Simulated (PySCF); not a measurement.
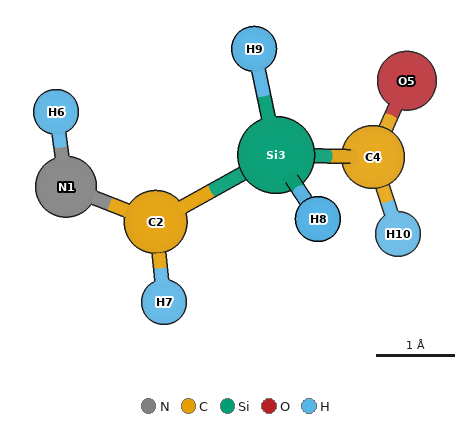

Figure 1. The structure as given in the input (ball-and-stick view, seen at a tilt; atoms are numbered from 1 in the order of the input). Bond lengths as drawn: C–H 1.09 to 1.11 Å, C–N 1.26 Å, C–O 1.20 Å, C–Si 1.91 to 1.92 Å, H–N 1.02 Å and H–Si 1.46 Å.

## Run report: C₂H₅NOSi, core-level calculation

The run: core-level calculation of C₂H₅NOSi. Method and program: delta-SCF UKS SCAN, pcX-2 on the ionised atom, pcseg-1 elsewhere, spin-free X2C (PySCF 2.14.0).

The run did not end well. It belongs to a series of runs on one base structure; here: H on Si replaced by CH=NH. Figures and captions count atoms from 1; the log counts them from 0 in places.

**The input**
```
{"job": {"kind": "xps"}, "charge": 0, "multiplicity": 1}
N      2.351728    -0.154352    -0.083553
C      1.215439     0.016055    -0.591538
Si    -0.383778     0.671345     0.227707
C     -1.653676    -0.754957     0.067585
O     -2.150782    -1.319732     1.007591
H      2.434810     0.079753     0.905417
H      1.157352    -0.243208    -1.649868
H     -0.868160     1.792371    -0.578135
H     -0.163627     0.990649     1.634467
H     -1.930424    -1.073270    -0.962201
```

The first line tells a small driver script what to run in PySCF; the rest is the geometry in Å.

Command:
```bash
OMP_NUM_THREADS=1 python <driver script> task.json out
```

**The program's output**
```
ground state, core basis on atom 0 (N), 130 functions
  cycle   1  E = -499.05718187  |g| = 7.12e-01
  cycle   2  E = -498.39603045  |g| = 1.86e+00
  cycle   3  E = -499.15720073  |g| = 1.81e-01
  cycle   4  E = -499.16349479  |g| = 9.40e-02
  cycle   5  E = -499.16532666  |g| = 3.98e-02
  cycle   6  E = -499.16567575  |g| = 1.44e-02
  cycle   7  E = -499.16572401  |g| = 3.49e-03
  cycle   8  E = -499.16572478  |g| = 1.05e-03
  cycle   9  E = -499.16572826  |g| = 2.15e-04
  E(ground) = -499.20542055 Eh
hole in N 1s of atom 0
  cycle   1  E = -483.56775596  |g| = 1.85e+00
[... 297 cycles left out ...]
  cycle  71  E = -479.40447259  |g| = 7.18e-03
  cycle  72  E = -479.40443046  |g| = 3.53e-03
  cycle  73  E = -479.40434911  |g| = 6.89e-03
  cycle  74  E = -479.40445308  |g| = 3.78e-03
  cycle  75  E = -479.40445777  |g| = 3.51e-03
  cycle  76  E = -479.40445723  |g| = 3.40e-03
  cycle  77  E = -479.40445764  |g| = 3.38e-03
  cycle  78  E = -479.40445730  |g| = 3.42e-03
  cycle  79  E = -479.40445681  |g| = 3.37e-03
  cycle  80  E = -479.40445772  |g| = 3.42e-03
  E(ion) = -479.44465411 Eh   <S^2> = 0.8458   hole on atom = 1.000   binding energy = 538.134 eV
```

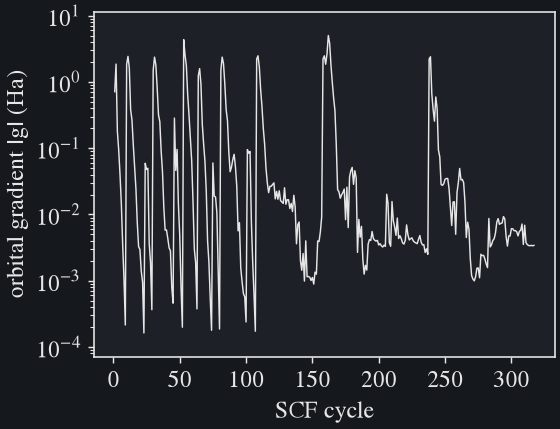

Figure 2. Convergence of the self-consistent field: orbital gradient |g| against the SCF cycle. All cycles printed in the log are drawn one after another.

**What the run reported**

| quantity | value |
| --- | --- |
| outcome | not converged |
| hardware | 1 CPU thread, shared host |
| wall time | 2.9 min |
| peak memory | 0.42 GiB |

**Diagnosis**

The run did not converge. At least one of its steps failed, so the values that rest on that step are not results. The core-hole state is spin-contaminated. Checks after the run noted: O1s on atom 4: valence filled by overlap, may be an excited ion; O1s on atom 4: not converged or hole moved.

Hardware: one thread of Arm Neoverse N1. The machine was shared with other jobs.
